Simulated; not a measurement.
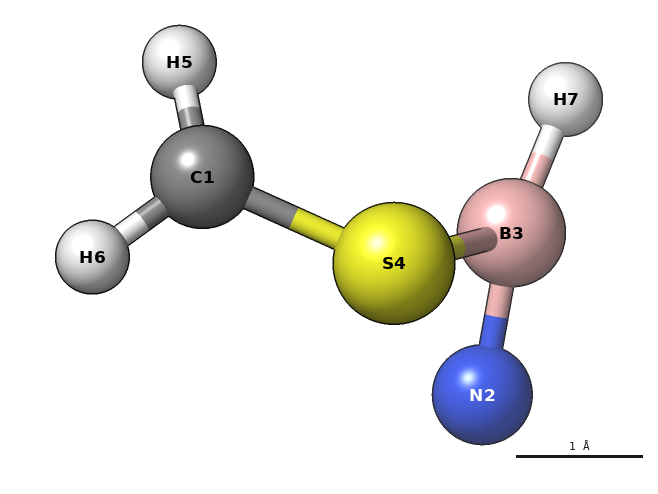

The atoms are numbered. The species has charge −1 and is a spin singlet. The geometry was computed by an optimisation with PBE-D4/def2-SVPD. No frequency run is at hand to confirm it as a minimum.

Estimate the angles S4–C1–H5, S4–C1–H6, H5–C1–H6, N2–B3–S4, N2–B3–H7, S4–B3–H7, C1–S4–B3.

```
   angle  degrees
S4–C1–H5    120.2
S4–C1–H6    118.9
H5–C1–H6    116.2
N2–B3–S4     82.7
N2–B3–H7    153.4
S4–B3–H7    123.8
C1–S4–B3    111.1
```

A run of the calculation behind this (7 atoms in its input) took 30 s (wall time) on 2 threads of Arm Neoverse V2. The host was shared with other jobs. The program was a development build.
